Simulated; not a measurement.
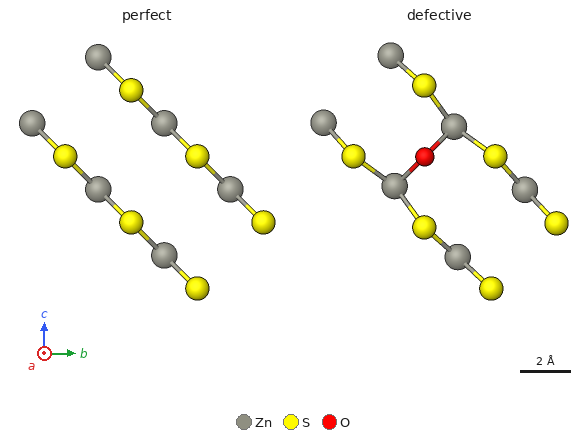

Left: perfect ZnS. Right: the same region with one point defect, after relaxing the atoms in a supercell of 64 sites. The picture is a ball-and-stick view of the atoms within 5.4 Å of one point, in a slice 3.4 Å thick across the line of sight, seen along the a axis.

Level of theory: DFT, PBEsol, PAW, plane waves. Settings: plane-wave cutoff 420 eV; k-point mesh 1 × 1 × 1; mesh shifted by (0.25, 0.25, 0.25); collinear spin. Fermi-Dirac smearing of 0.01 eV. A uniform background neutralises the charged cell. The axes drawn are those of the host's conventional cell.

> What kind of defect was made?

An extra oxygen atom is put between the host's atoms (an interstitial).

The charge state of the cell is −1.

> How does the lattice respond?

The O atom starts with 4 S at 2.32 Å, 6 Zn at 2.68 Å around its place and ends with 4 Zn at 2.02 to 2.07 Å. Of the host's atoms, a zinc atom moves furthest from its site, by 0.28 Å. The O atom itself moves 2.32 Å from where it was put. The cell's net moment is 1.00 μB.

Limits of the set-up: the cell is charged, on a uniform background, and energies carry no finite-size correction.

Timing: the PBEsol relaxation behind this (65 atoms in its input) took 18 s of wall time on one NVIDIA GB200 GPU, with 8 threads of Arm Neoverse V2. The command was `dft run in.yaml --threads 8 --pin off --max-ram 118750MiB --runs-dir r --events-out ev --progress --plain --backend cuda --devices 0, --max-vram 170GiB`. The machine was shared, so the time is rough. The program was a development build.
